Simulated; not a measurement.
# NiGe: magnetic order and moments

This session on NiGe sets out to relax the cell, then find which magnetic order is lowest, then follow the energy without spin against volume.

Method: DFT PBEsol, scalar-relativistic, plane waves, PAW.

### Step 1. Starting point

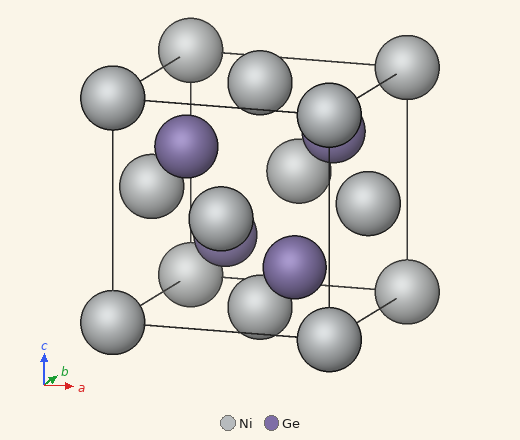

The starting structure, seen slightly off an axis (nickel light grey, germanium purple). Atoms on the faces are drawn again on the opposite ones. The cell drawn here is the conventional one.

As a file:

```cif
data_structure
_symmetry_space_group_name_H-M 'P 1'
_symmetry_Int_Tables_number 1
_cell_length_a 3.5890
_cell_length_b 3.5890
_cell_length_c 3.5890
_cell_angle_alpha 60.000
_cell_angle_beta 60.000
_cell_angle_gamma 60.000
_cell_volume 32.69
loop_
_atom_site_label
_atom_site_type_symbol
_atom_site_fract_x
_atom_site_fract_y
_atom_site_fract_z
_atom_site_occupancy
Ni1 Ni 0.00000 0.00000 0.00000 1
Ge1 Ge 0.25000 0.25000 0.25000 1
```

This is a hypothetical structure, made by putting the elements on a prototype's sites.

### Step 2. Probe: one point at the start

Input file input.yaml:

```yaml
crystal:
  lattice:
    - [0.0, 2.5377763786, 2.5377763786]
    - [2.5377763786, 0.0, 2.5377763786]
    - [2.5377763786, 2.5377763786, 0.0]
  atoms:
    - { symbol: Ni, position: [0.0, 0.0, 0.0], spin: 1.0 }
    - { symbol: Ge, position: [0.25, 0.25, 0.25] }
basis:
  ecutwfc: 420
kpoints:
  mp_grid: { grid: [6, 6, 6] }
hamiltonian:
  xc: pbesol
scf:
  occupations: { method: gaussian, width: 0.1 }
  lower_state_search: "off"
output:
  forces: true
  stress: true
  eigenvalues: true
  populations: true
magnetization:
  spin_polarized: true
```

Launch:

```console
$ dft run input.yaml --threads 1 --pin off --max-ram 2560MiB --backend cpu --events-out ev --progress --plain --runs-dir out
```

The program printed (excerpt; [...] marks lines left out):

```text
Warning: RAYON_NUM_THREADS=1 ignored (pool sized by the plan → 1); use --threads N
[...]
Pseudopotentials: kind: paw
Pseudopotential: Ni, paw, valence charge 18, recommended cutoff 420 eV (normal), Ni.paw
Pseudopotential: Ge, paw, valence charge 14, recommended cutoff 420 eV (normal), Ge.paw
Functional definition: PBEsol
[...]
Crystal: 2 atoms, lattice volume = 32.688 Å³
Basis set: ecut = 420 eV, 609 PW (Γ), exchange–correlation on 48×48×48 points (8 copies of the dense FFT grid, shifted against one another)
Bands: 21, of which v1, the nominal top of the filled ones, is band 16 counted from 1 (15 counted from 0)
Symmetry: 24 space group operations
Space group: F-43m (ITA 216), of the structure as read, at distance tolerance 3.2e-5 Å
Magnetic group: BNS 216.74 (UNI 1576), of the structure as read, at distance tolerance 3.2e-5 Å
[...]
WARN: the starting moments were not kept: the SCF closed with an absolute magnetisation of 1.5e-6 μB, where they sum to 1 μB in size (1 site). That is at most 0.1 of that sum. Measured as dr2_m measures the in/out step, that magnetisation stands 4.3e-13 eV from none, at or under the [...]
Spin contamination: 0.0000 ħ² per cell (⟨S²⟩ above its minimum at these occupations)
Per-site moments (μB) at R_I (Å): [(-4.3434575221156545e-7, 0.9065837603590662), (-2.194539920692126e-7, 0.9065837603590662)]
Free energy (F): -10057.696838 eV
[...]
E sigma→0 (E₀):  -10057.691643 eV
Entropy (-TS):   -0.010389 eV (-5.195 meV/atom)
Fermi energy:    11.540740 eV
[...]
--- Forces (eV/Å), atoms counted from 1 ---
  atom   1  Ni     0.00000000    -0.00000000     0.00000000
  atom   2  Ge    -0.00000000     0.00000000     0.00000000
[...]
--- Stress (GPa, compression-positive) ---
       12.157900      -0.000000       0.000000
       -0.000000      12.157900      -0.000000
        0.000000      -0.000000      12.157900
  P = ⅓ Tr σ = 12.1579 GPa (121.579 kbar)
--- Band table (eV; the first three rows and the last of 32) ---
[... band rows left out ...]
[...]
--- Löwdin populations: 2 sites ---
  site symbol       q [e]    m [muB]
     0     Ni     17.5946    -0.0000
     1     Ge     14.2452    -0.0000
  spilling = 0.005007 (of n_electrons = 32.000000)
```

Run time: 5.1 s. Hardware: 1 thread of Arm Neoverse V1, shared host; peak memory 0.3 GiB.

Per atom:

| atom | Löwdin electrons |
| --- | --- |
| Ni1 | 17.59 |
| Ge2 | 14.25 |

The Löwdin counts miss 0.16 of the 32 electrons, which the atomic orbitals do not span, so they are no charges.

The probe gives pressure 12.2 GPa, largest force 0.00 eV/Å, gap on this mesh none (metal). With stress or forces this large, a rough relaxation on a coarse mesh goes ahead of the careful one.

### Step 3. Rough relaxation on the coarse mesh

Input file input.yaml:

```yaml
crystal:
  lattice:
    - [0.0, 2.5377763786, 2.5377763786]
    - [2.5377763786, 0.0, 2.5377763786]
    - [2.5377763786, 2.5377763786, 0.0]
  atoms:
    - { symbol: Ni, position: [0.0, 0.0, 0.0] }
    - { symbol: Ge, position: [0.25, 0.25, 0.25] }
basis:
  ecutwfc: 420
kpoints:
  mp_grid: { grid: [6, 6, 6] }
hamiltonian:
  xc: pbesol
scf:
  occupations: { method: gaussian, width: 0.1 }
output:
  forces: true
  stress: true
  eigenvalues: true
relax:
  adjacent_minimum: "off"
  f_tol: 0.05
  max_steps: 80
  cell: { stress_tol: 0.5 }
```

Launch:

```console
$ dft run input.yaml --threads 1 --pin off --max-ram 2560MiB --backend cpu --events-out ev --progress --plain --runs-dir out
```

The program printed:

```text
Warning: RAYON_NUM_THREADS=1 ignored (pool sized by the plan → 1); use --threads N
Engine: dft, aarch64-unknown-linux-gnu
Pseudopotentials: kind: paw
Pseudopotential: Ni, paw, valence charge 18, recommended cutoff 420 eV (normal), Ni.paw
Pseudopotential: Ge, paw, valence charge 14, recommended cutoff 420 eV (normal), Ge.paw
Functional definition: PBEsol
  exchange = pbesol_x
  correlation = pbesol_c
Crystal: 2 atoms, lattice volume = 32.688 Å³
Basis set: ecut = 420 eV, 609 PW (Γ), exchange–correlation on 48×48×48 points (8 copies of the dense FFT grid, shifted against one another)
Bands: 20, of which v1, the nominal top of the filled ones, is band 16 counted from 1 (15 counted from 0)
Symmetry: 24 space group operations
Space group: F-43m (ITA 216), of the structure as read, at distance tolerance 3.2e-5 Å
k-points: 16 of 216 (time reversal used)
Non-local potential: Ni, projectors of the file, l = 0: 3, l = 1: 2, l = 2: 3, l = 3: 1
Non-local potential: Ge, projectors of the file, l = 0: 2, l = 1: 2, l = 2: 3, l = 3: 1
PAW form: soft (Blöchl's): semilocal exchange-correlation on the pseudo side does not see the compensation charge
PAW frozen core: Ni, regenerated for the run's functional, and the local potential with it (the file was generated under x = pbe(κ = 0.804, μ = 0.2195149727645171), c = pbe(β = 0.06672455060314922))
PAW frozen core: Ge, regenerated for the run's functional, and the local potential with it (the file was generated under x = pbe(κ = 0.804, μ = 0.2195149727645171), c = pbe(β = 0.06672455060314922))
PAW one-centre angular grid: Ni, 590 points (default); XC on 64 Gauss nodes
PAW one-centre angular grid: Ge, 590 points (default); XC on 64 Gauss nodes
Initial density: superposition of atomic densities (neutral atoms: chi_scale 0, normalization atom), corrected by the library's trained network
Initial wavefunctions: pseudopotential atomic-orbital guess
Functional: x = pbesol(κ = 0.804, μ = 0.12345679012345678), c = pbesol(β = 0.046)
SCF iter   1: F=—  HF=-10057.722227 eV  |F-HF|=—  |Δ(HF+E_count)|=         —  Δρ=3.23e-2  dr2=2.29e-1  ethr=1.77e-3  ⟨swp⟩=5.6  Hψ=1311  notcnv=0
preconditioner: auto → LDOS  [insulator: Δε(μ)=0.153 eV  Ē_g=17.161 eV  σ=0.100 eV  W_gap=0.64  n_scr=14 (ndim 8)  ℏωp=31.8 eV  f_vac=0.011  D(μ)=2.04/eV (n_scr^D=14)  ε∞_Penn≈4.4  β→1.0]
SCF iter   2: F=—  HF=-10057.720202 eV  |F-HF|=—  |Δ(HF+E_count)|=   2.03e-3  Δρ=2.85e-2  dr2=1.31e-1  ethr=7.15e-4  ⟨swp⟩=2.0  Hψ=591  notcnv=0  defer=5
SCF iter   3: F=—  HF=-10057.697213 eV  |F-HF|=—  |Δ(HF+E_count)|=   2.30e-2  Δρ=3.00e-3  dr2=1.88e-3  ethr=4.10e-4  ⟨swp⟩=2.0  Hψ=448  notcnv=0  defer=5
SCF iter   4: F=—  HF=-10057.696849 eV  |F-HF|=—  |Δ(HF+E_count)|=   3.64e-4  Δρ=9.38e-4  dr2=1.33e-4  ethr=5.89e-6  ⟨swp⟩=2.0  Hψ=459  notcnv=0  defer=5
SCF iter   5: F=—  HF=-10057.696858 eV  |F-HF|=—  |Δ(HF+E_count)|=   8.52e-6  Δρ=5.00e-4  dr2=5.73e-5  ethr=4.14e-7  ⟨swp⟩=2.5  Hψ=535  notcnv=0  defer=5
SCF iter   6: F=—  HF=-10057.696837 eV  |F-HF|=—  |Δ(HF+E_count)|=   2.02e-5  Δρ=4.49e-5  dr2=3.76e-7  ethr=1.79e-7  ⟨swp⟩=2.4  Hψ=496  notcnv=0  defer=5
SCF iter   7: F=-10057.696838 eV  HF=-10057.696838 eV  |F-HF|=1.43e-9  |Δ(HF+E_count)|=   2.82e-7  Δρ=8.59e-6  dr2=2.51e-8  ethr=3.13e-10  ⟨swp⟩=6.2  Hψ=1465  notcnv=0
SCF 1 converged in 7 iterations: F = -10057.696838 eV  dr2 = 2.51e-8
relax step   1: F+E_penalty+E_count = -10057.69683776 eV  Δ(F+E_penalty+E_count) = +0.000e0 eV  max|allowed force component| = 6.361e-17 eV/Å  Δτ_max = 0.0000 Å  P = +12.158 GPa  Ω = 32.688 Å³  (7 SCF iters, dr2 threshold 1.00e-7 eV, accepted)
Crystal: 2 atoms, lattice volume = 34.694 Å³
Basis set: ecut = 420 eV, 645 PW (Γ), exchange–correlation on 48×48×48 points (8 copies of the dense FFT grid, shifted against one another)
Initial density: handed on by an earlier stage of this run
Initial wavefunctions: those handed on with the density
iter 1 solved again at ethr=3.74e-5 eV; its pass at ethr=3.10e-3 eV (dr2=1.20e-2 eV) is discarded
SCF iter   1: F=—  HF=-10057.797989 eV  |F-HF|=—  |Δ(HF+E_count)|=         —  Δρ=5.23e-3  dr2=1.15e-2  ethr=3.74e-5  ⟨swp⟩=1.1  Hψ=1733  notcnv=0
preconditioner: auto → LDOS  [insulator: Δε(μ)=0.146 eV  Ē_g=16.910 eV  σ=0.100 eV  W_gap=0.61  n_scr=14 (ndim 8)  ℏωp=30.9 eV  f_vac=0.021  D(μ)=1.96/eV (n_scr^D=14)  ε∞_Penn≈4.3  β→1.0]
SCF iter   2: F=—  HF=-10057.796475 eV  |F-HF|=—  |Δ(HF+E_count)|=   1.51e-3  Δρ=1.87e-3  dr2=5.58e-4  ethr=3.59e-5  ⟨swp⟩=1.1  Hψ=321  notcnv=0
SCF iter   3: F=—  HF=-10057.796767 eV  |F-HF|=—  |Δ(HF+E_count)|=   2.92e-4  Δρ=3.14e-3  dr2=2.03e-3  ethr=1.74e-6  ⟨swp⟩=2.0  Hψ=575  notcnv=0
SCF iter   4: F=—  HF=-10057.796501 eV  |F-HF|=—  |Δ(HF+E_count)|=   2.65e-4  Δρ=6.17e-4  dr2=7.88e-5  ethr=1.74e-6  ⟨swp⟩=2.0  Hψ=565  notcnv=0
SCF iter   5: F=—  HF=-10057.796481 eV  |F-HF|=—  |Δ(HF+E_count)|=   2.01e-5  Δρ=2.86e-4  dr2=1.95e-5  ethr=2.46e-7  ⟨swp⟩=2.3  Hψ=502  notcnv=0
SCF iter   6: F=—  HF=-10057.796478 eV  |F-HF|=—  |Δ(HF+E_count)|=   3.22e-6  Δρ=9.07e-5  dr2=1.98e-6  ethr=6.11e-8  ⟨swp⟩=2.0  Hψ=400  notcnv=0
SCF iter   7: F=-10057.796478 eV  HF=-10057.796478 eV  |F-HF|=5.69e-8  |Δ(HF+E_count)|=   1.40e-7  Δρ=1.89e-5  dr2=8.14e-8  ethr=6.25e-10  ⟨swp⟩=4.5  Hψ=1552  notcnv=0
SCF 2 converged in 7 iterations: F = -10057.796478 eV  dr2 = 8.14e-8
relax step   2: F+E_penalty+E_count = -10057.79647783 eV  Δ(F+E_penalty+E_count) = -9.964e-2 eV  max|allowed force component| = 1.359e-16 eV/Å  Δτ_max = 0.0000 Å  P = +4.260 GPa  Ω = 34.694 Å³  energy of the carried Pulay correction = -6.183e-4 eV  (7 SCF iters, dr2 threshold 2.00e-7 eV, accepted)
Crystal: 2 atoms, lattice volume = 35.881 Å³
Basis set: ecut = 420 eV, 725 PW (Γ), exchange–correlation on 48×48×48 points (8 copies of the dense FFT grid, shifted against one another)
iter 1 solved again at ethr=1.15e-5 eV; its pass at ethr=3.10e-3 eV (dr2=3.69e-3 eV) is discarded
SCF iter   1: F=—  HF=-10057.814208 eV  |F-HF|=—  |Δ(HF+E_count)|=         —  Δρ=2.87e-3  dr2=3.67e-3  ethr=1.15e-5  ⟨swp⟩=1.1  Hψ=1957  notcnv=0
preconditioner: auto → LDOS  [insulator: Δε(μ)=0.150 eV  Ē_g=16.739 eV  σ=0.100 eV  W_gap=0.61  n_scr=14 (ndim 8)  ℏωp=30.4 eV  f_vac=0.028  D(μ)=1.90/eV (n_scr^D=14)  ε∞_Penn≈4.3  β→1.0]
SCF iter   2: F=—  HF=-10057.813747 eV  |F-HF|=—  |Δ(HF+E_count)|=   4.61e-4  Δρ=1.55e-3  dr2=4.30e-4  ethr=1.15e-5  ⟨swp⟩=1.7  Hψ=344  notcnv=0
SCF iter   3: F=—  HF=-10057.813848 eV  |F-HF|=—  |Δ(HF+E_count)|=   1.00e-4  Δρ=2.09e-3  dr2=9.25e-4  ethr=1.34e-6  ⟨swp⟩=2.0  Hψ=574  notcnv=0
SCF iter   4: F=—  HF=-10057.813725 eV  |F-HF|=—  |Δ(HF+E_count)|=   1.23e-4  Δρ=2.50e-4  dr2=1.49e-5  ethr=1.34e-6  ⟨swp⟩=2.0  Hψ=407  notcnv=0
SCF iter   5: F=—  HF=-10057.813700 eV  |F-HF|=—  |Δ(HF+E_count)|=   2.44e-5  Δρ=1.08e-4  dr2=3.15e-6  ethr=4.65e-8  ⟨swp⟩=2.0  Hψ=412  notcnv=0
SCF iter   6: F=—  HF=-10057.813700 eV  |F-HF|=—  |Δ(HF+E_count)|=   7.12e-7  Δρ=3.25e-5  dr2=2.55e-7  ethr=9.85e-9  ⟨swp⟩=2.0  Hψ=400  notcnv=0
SCF iter   7: F=-10057.813700 eV  HF=-10057.813700 eV  |F-HF|=4.51e-8  |Δ(HF+E_count)|=   1.58e-8  Δρ=1.48e-5  dr2=4.93e-8  ethr=6.25e-10  ⟨swp⟩=5.0  Hψ=1450  notcnv=0
SCF 3 converged in 7 iterations: F = -10057.813700 eV  dr2 = 4.93e-8
relax step   3: F+E_penalty+E_count = -10057.81369966 eV  Δ(F+E_penalty+E_count) = -1.722e-2 eV  max|allowed force component| = 1.023e-16 eV/Å  Δτ_max = 0.0000 Å  P = +0.587 GPa  Ω = 35.881 Å³  energy of the carried Pulay correction = -9.674e-4 eV  (7 SCF iters, dr2 threshold 2.00e-7 eV, accepted)
Crystal: 2 atoms, lattice volume = 36.078 Å³
iter 1 solved again at ethr=2.52e-7 eV; its pass at ethr=3.10e-3 eV (dr2=8.05e-5 eV) is discarded
SCF iter   1: F=—  HF=-10057.814059 eV  |F-HF|=—  |Δ(HF+E_count)|=         —  Δρ=4.78e-4  dr2=1.01e-4  ethr=2.52e-7  ⟨swp⟩=2.0  Hψ=1651  notcnv=0
preconditioner: auto → LDOS  [insulator: Δε(μ)=0.150 eV  Ē_g=16.710 eV  σ=0.100 eV  W_gap=0.61  n_scr=14 (ndim 8)  ℏωp=30.3 eV  f_vac=0.021  D(μ)=1.88/eV (n_scr^D=14)  ε∞_Penn≈4.3  β→1.0]
SCF iter   2: F=—  HF=-10057.814027 eV  |F-HF|=—  |Δ(HF+E_count)|=   3.21e-5  Δρ=3.34e-4  dr2=2.09e-5  ethr=2.52e-7  ⟨swp⟩=2.0  Hψ=384  notcnv=0
SCF iter   3: F=—  HF=-10057.814029 eV  |F-HF|=—  |Δ(HF+E_count)|=   1.90e-6  Δρ=3.54e-4  dr2=2.69e-5  ethr=6.53e-8  ⟨swp⟩=2.0  Hψ=558  notcnv=0
SCF iter   4: F=—  HF=-10057.814026 eV  |F-HF|=—  |Δ(HF+E_count)|=   3.54e-6  Δρ=3.93e-5  dr2=3.85e-7  ethr=6.53e-8  ⟨swp⟩=2.0  Hψ=398  notcnv=0
SCF iter   5: F=-10057.814026 eV  HF=-10057.814026 eV  |F-HF|=4.19e-8  |Δ(HF+E_count)|=   2.12e-8  Δρ=9.95e-6  dr2=2.93e-8  ethr=6.25e-10  ⟨swp⟩=5.0  Hψ=1451  notcnv=0
SCF 4 converged in 5 iterations: F = -10057.814026 eV  dr2 = 2.93e-8
relax step   4: F+E_penalty+E_count = -10057.81402552 eV  Δ(F+E_penalty+E_count) = -3.259e-4 eV  max|allowed force component| = 1.596e-16 eV/Å  Δτ_max = 0.0000 Å  P = +0.037 GPa  Ω = 36.078 Å³  energy of the carried Pulay correction = -1.024e-3 eV  (5 SCF iters, dr2 threshold 2.00e-7 eV, accepted)
Basis set: ecut = 420 eV, 725 PW (Γ), exchange–correlation on 50×50×50 points (8 copies of the dense FFT grid, shifted against one another)
Initial wavefunctions: pseudopotential atomic-orbital guess (no wavefunctions were taken with the density)
iter 1 solved again at ethr=3.77e-7 eV; its pass at ethr=3.10e-3 eV (dr2=1.20e-4 eV) is discarded
SCF iter   1: F=—  HF=-10057.808414 eV  |F-HF|=—  |Δ(HF+E_count)|=         —  Δρ=2.46e-3  dr2=5.84e-5  ethr=3.77e-7  ⟨swp⟩=3.0  Hψ=2109  notcnv=0
preconditioner: auto → LDOS  [insulator: Δε(μ)=0.150 eV  Ē_g=16.713 eV  σ=0.100 eV  W_gap=0.61  n_scr=14 (ndim 8)  ℏωp=30.3 eV  f_vac=0.021  D(μ)=1.87/eV (n_scr^D=14)  ε∞_Penn≈4.3  β→1.0]
SCF iter   2: F=—  HF=-10057.815393 eV  |F-HF|=—  |Δ(HF+E_count)|=   6.98e-3  Δρ=1.18e-3  dr2=3.54e-4  ethr=1.82e-7  ⟨swp⟩=2.0  Hψ=560  notcnv=0
SCF iter   3: F=—  HF=-10057.815357 eV  |F-HF|=—  |Δ(HF+E_count)|=   3.58e-5  Δρ=2.37e-4  dr2=9.52e-6  ethr=1.82e-7  ⟨swp⟩=2.1  Hψ=562  notcnv=0
SCF iter   4: F=—  HF=-10057.815361 eV  |F-HF|=—  |Δ(HF+E_count)|=   3.87e-6  Δρ=3.26e-4  dr2=2.67e-5  ethr=2.97e-8  ⟨swp⟩=2.0  Hψ=575  notcnv=0  recentre
SCF iter   5: F=—  HF=-10057.815360 eV  |F-HF|=—  |Δ(HF+E_count)|=   1.63e-6  Δρ=3.18e-5  dr2=1.41e-7  ethr=2.97e-8  ⟨swp⟩=2.4  Hψ=465  notcnv=0
SCF iter   6: F=—  HF=-10057.815352 eV  |F-HF|=—  |Δ(HF+E_count)|=   7.16e-6  Δρ=2.13e-5  dr2=8.87e-8  ethr=4.41e-10  ⟨swp⟩=2.1  Hψ=496  notcnv=0
SCF iter   7: F=—  HF=-10057.815352 eV  |F-HF|=—  |Δ(HF+E_count)|=   9.52e-8  Δρ=2.95e-6  dr2=3.12e-9  ethr=2.77e-10  ⟨swp⟩=2.0  Hψ=509  notcnv=0
SCF iter   8: F=-10057.815352 eV  HF=-10057.815352 eV  |F-HF|=1.67e-10  |Δ(HF+E_count)|=  2.04e-10  Δρ=8.78e-7  dr2=2.74e-10  ethr=6.25e-12  ⟨swp⟩=4.0  Hψ=1001  notcnv=0
SCF 5 converged in 8 iterations: F = -10057.815352 eV  dr2 = 2.74e-10
relax step   5: F+E_penalty+E_count = -10057.81535244 eV  Δ(F+E_penalty+E_count) = -1.327e-3 eV  max|allowed force component| = 1.584e-16 eV/Å  Δτ_max = 0.0000 Å  P = +0.096 GPa  Ω = 36.078 Å³  stress off target by 9.61e-2 GPa  SCF on the basis re-selected at this cell (its energy is not comparable with the rows above)  (8 SCF iters)
basis re-selected at this cell: Δ(F+E_penalty+E_count) = -1.327e-3 eV, ΔP = +0.059 GPa vs the last step (what re-selecting the basis moved, of the pressure what is left beyond the Pulay correction that the steps carried, after the strain that the cell walked since its last selection, with what the two solves' SCF thresholds leave and, on support functions, any second-order correction that the steps lacked; it is no measure of the basis error at this ecutwfc). The dense FFT grid was sized anew with the basis: this SCF ran on 25×25×25 points, the steps before it on 24×24×24, so part of this shift can come from that change (see relax.cell in the input reference). This SCF's stress stands 9.61e-2 GPa from its target on what of the cell is left free (relax.cell.stress_tol is 5.00e-1 GPa) and its largest allowed force component is 1.58e-16 eV/Å (relax.f_tol is 5.00e-2 eV/Å): within both
SCF converged after 8 iterations
Free energy (F): -10057.815352 eV
Harris-Foulkes:  -10057.815352 eV  (|F-HF|=1.67e-10)
Internal energy: -10057.805966 eV  (E = F + TS)
E sigma→0 (E₀):  -10057.810659 eV
Entropy (-TS):   -0.009387 eV (-4.693 meV/atom)
Fermi energy:    10.027562 eV
--- Per-component energies (eV) ---
  E_band       = -553.121812
  E_kinetic    = 396.251015
  E_local      = -6909.695533  (includes V_loc(G=0)·N_el)
  E_nonlocal   = 1059.331092
  E_hartree    = 2957.658895
  E_xc         = -158.665332
  E_vxc        = -172.962713  (∫ρ·V_xc dr)
  E_paw        = -3576.485248  (= ΣΔE_a)
  E_vpaw       = -841.365563  (= ΣTr[D̂ρ^β])
  E_aug_tail   = 0.000616  (compensation charges beyond the density's cutoff)
  E_ewald      = -3827.316695
  E_core_change = 1.115225  (= ΣΔE_core)
  E_smearing   = -0.009387  (= −TS)
  E_closure    = 0.000000  (closes the sum)
  Σ components = -10057.815352   (vs F -10057.815352, Δ=0.00e0)
--- Forces (eV/Å), atoms counted from 1 ---
  atom   1  Ni     0.00000000    -0.00000000    -0.00000000
  atom   2  Ge    -0.00000000    -0.00000000    -0.00000000
  max |Σ_I F_I| component: 2.84e-16 eV/Å
--- Stress (GPa, compression-positive) ---
        0.096089       0.000000       0.000000
        0.000000       0.096089      -0.000000
        0.000000       0.000000       0.096089
  P = ⅓ Tr σ = 0.0961 GPa (0.961 kbar)
--- Band table (eV; the first three rows and the last of 16) ---
  k-point 0: bands = ["-92.9285", "-53.4924", "-53.4924", "-53.4924", "-14.1988", "-14.1988", "-14.1988", "-14.1682", "-14.1682", "-0.7698", "7.1311", "7.1311", "7.1311", "8.1904", "8.1904", "15.2569", "15.2569", "15.2569", "17.0619", "17.9398"]
  k-point 1: bands = ["-92.9285", "-53.4927", "-53.4924", "-53.4924", "-14.1989", "-14.1973", "-14.1973", "-14.1677", "-14.1677", "-0.3896", "6.9111", "7.2011", "7.2011", "8.1707", "8.1707", "12.3728", "14.5048", "14.5048", "17.1794", "18.7851"]
  k-point 2: bands = ["-92.9284", "-53.4934", "-53.4925", "-53.4925", "-14.1994", "-14.1947", "-14.1947", "-14.1664", "-14.1664", "0.6085", "6.2362", "7.2993", "7.2993", "8.2036", "8.2036", "9.4814", "13.5470", "13.5470", "16.8252", "18.8782"]
  k-point 15: bands = ["-92.9283", "-53.4936", "-53.4931", "-53.4929", "-14.2028", "-14.1917", "-14.1864", "-14.1713", "-14.1614", "2.2063", "6.0268", "7.3541", "7.7921", "8.2053", "8.4239", "8.5506", "9.4365", "10.1878", "17.0898", "17.9013"]
--- Relaxed structure (4 steps of the walk, 4 accepted, 1 SCFs on fresh bases) ---
  F+E_penalty+E_count = -10057.81535244 eV   max|allowed force component| = 1.584e-16 eV/Å   (the final SCF, on the basis selected at the relaxed cell)
  cell:  # Å, volume = 36.0780 Å³
    - [-7.94878037131712e-33, 2.622633060557831, 2.622633060557831]
    - [2.622633060557831, -3.566760423026908e-34, 2.622633060557831]
    - [2.622633060557831, 2.622633060557831, -1.2534615200923152e-32]
  atoms:
    - { symbol: Ni, position: [-6.355825288728258e-34, -3.573175411076085e-34, 2.4348186429456507e-34] }
    - { symbol: Ge, position: [0.24999999999999997, 0.24999999999999997, 0.24999999999999997] }
```

It took 7.9 s on 1 thread of Arm Neoverse V1, shared host; peak memory 0.31 GiB.

Step by step:

| step | energy from step 1 (eV/cell) | largest force component (eV/Å) | pressure (GPa) | volume (Å³) |
| --- | --- | --- | --- | --- |
| 1 | 0.0000 | 0.0000 | 12.16 | 32.69 |
| 2 | -0.0996 | 0.0000 | 4.26 | 34.69 |
| 3 | -0.1169 | 0.0000 | 0.59 | 35.88 |
| 4 | -0.1172 | 0.0000 | 0.04 | 36.08 |
| 5 | -0.1185 | 0.0000 | 0.10 | 36.08 |

Step 1 is the start. Step 5 repeats the geometry before it on a plane-wave basis chosen anew for that cell, so its energy need not be comparable with the rows above.

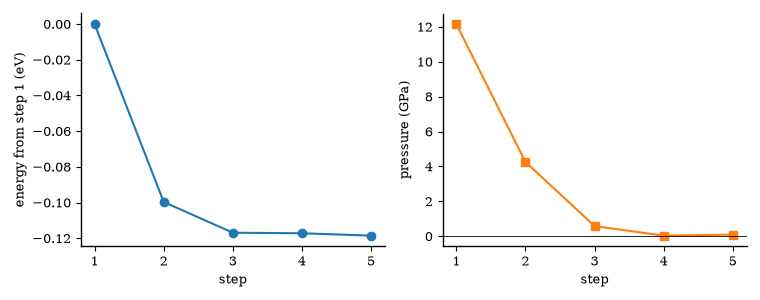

Energy and pressure along the relaxation.

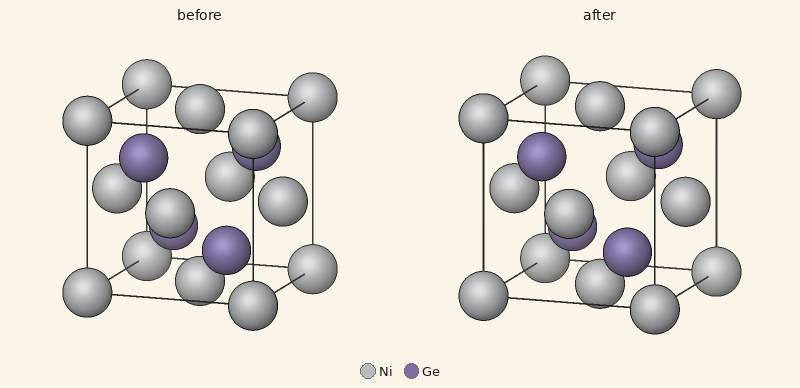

Before and after, at one scale.

Lengths and angles in the start's conventional setting:

|  | before | after | change |
| --- | --- | --- | --- |
| a (Å) | 5.076 | 5.245 | +3.3 % |
| b (Å) | 5.076 | 5.245 | +3.3 % |
| c (Å) | 5.076 | 5.245 | +3.3 % |
| volume (Å³/atom) | 16.34 | 18.04 | +10.4 % |
| shortest distance (Å) | 2.198 | 2.271 | +3.3 % |
| space group (0.01 Å) | F-43m | F-43m | same |

The run keeps the 24 symmetry operations of the start, so it could not have lowered the symmetry.

(Part 1 of 3 ends here.)
